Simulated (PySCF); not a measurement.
# CH6OSi2 (SMILES O[Si]C[SiH3]) (triplet): what the fields show

The calculation's input:

```
{"job": {"kind": "epr"}, "charge": 0, "multiplicity": 3}
Si    -0.365304     0.408736     1.748409
C     -0.674598     0.812181    -0.086061
Si     0.610774    -0.037375    -1.173524
O     -0.551028    -1.199705     2.194126
H     -0.612103     1.906157    -0.204442
H     -1.702045     0.504971    -0.345778
H      0.704631    -1.484572    -0.808616
H      1.944815     0.599048    -0.957180
H      0.255092     0.056990    -2.627197
H      0.268124    -1.706326     2.223796
```

Command:

```sh
OMP_NUM_THREADS=1 python cluster_run.py task.json out
```

Geometry: PBE0-D3(BJ)/def2-SVP.

All numbers below come from PySCF 2.14.0, density-fitted response routines, UKS B3LYP, IGLO-III on C O Si, pcH-1 on H, non-relativistic, mean-field spin-orbit, GIAO.

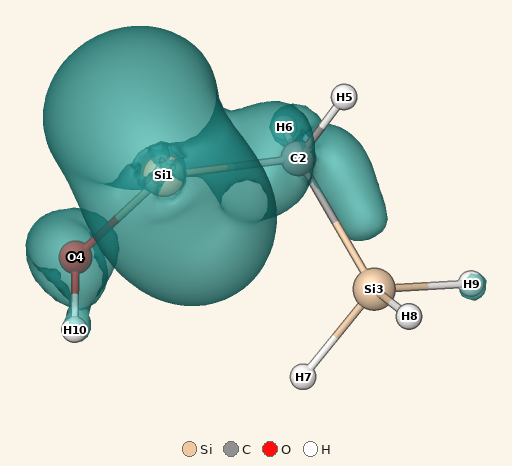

Figure 1. Isosurfaces of the spin density at +0.03 (teal) and −0.03 e/Å³ (pink), seen across its widest extent.

### Describe the spin distribution.

The unpaired spin (2 electrons) lies mostly on Si1 (about 1.5), C2 (about 0.2), O4 (about 0.2) and Si3 (about 0.1), in electrons by Hirshfeld's partition. Only one sign reaches the isovalue.

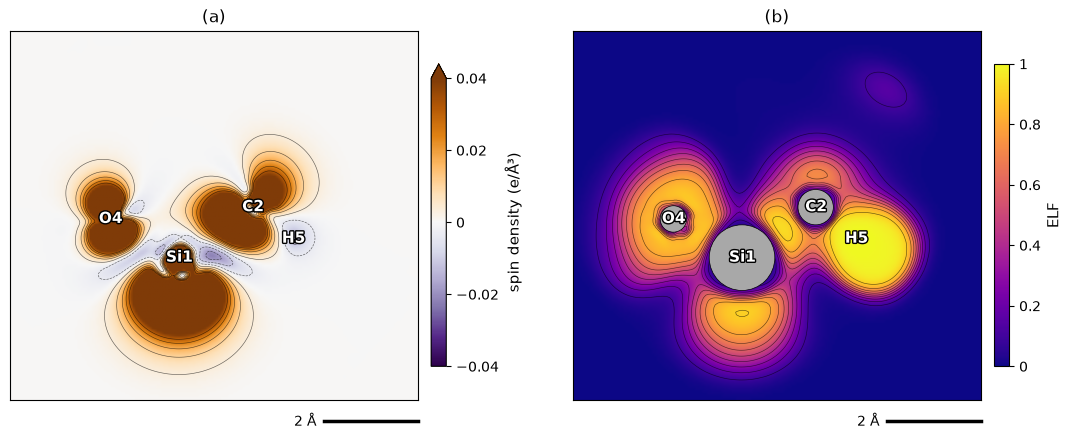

Figure 2. (a) spin density (α minus β); (b) ELF on the plane of atoms C2, Si1 and O4. Grey discs cover the atomic cores in the ELF map.

### Describe what can be read from this map.

- Atoms in the plane: Si, C, O and H.
- Si–O (1.68 Å): the ELF peaks at about 0.90 between the atoms (a polar covalent bond).
- C–Si (1.90 Å): the ELF peaks at about 0.95 between the atoms, as expected for localised, covalent bonding.
- C–H (1.10 Å): the ELF climbs to about 1 towards the hydrogen, as it does in any bond to H (a covalent bond by its length).
- The ELF also peaks beside Si1 and O4, away from the bonds: non-bonding electrons, paired or unpaired.

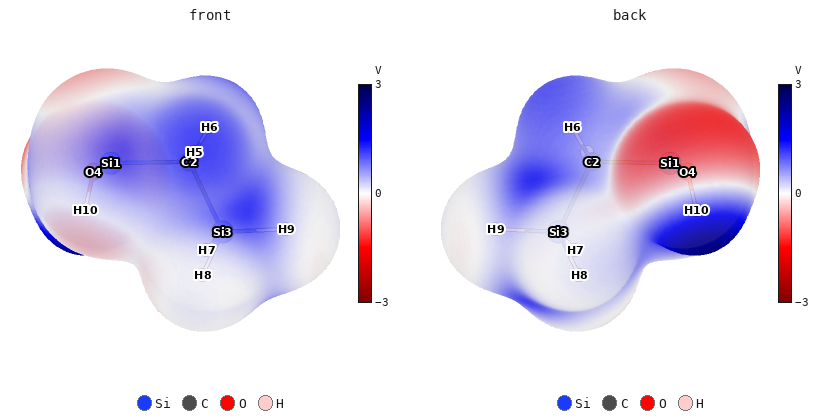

Figure 3. The electrostatic potential painted on the density surface at 0.002 e/bohr³, seen from the front and from behind; the colour scale runs from red (negative) to blue (positive).

### Describe the electrostatic potential map.

The most negative region (about −1.3 V) lies over O4, the most positive (about +2.5 V) over H10. O4 is a likely acceptor of a hydrogen bond.

Time and hardware: the PySCF run behind this (10 atoms in its input) needed 42 s (wall time) on one thread of Arm Neoverse V1, with a peak memory of 0.77 GiB. The host was shared with other jobs.
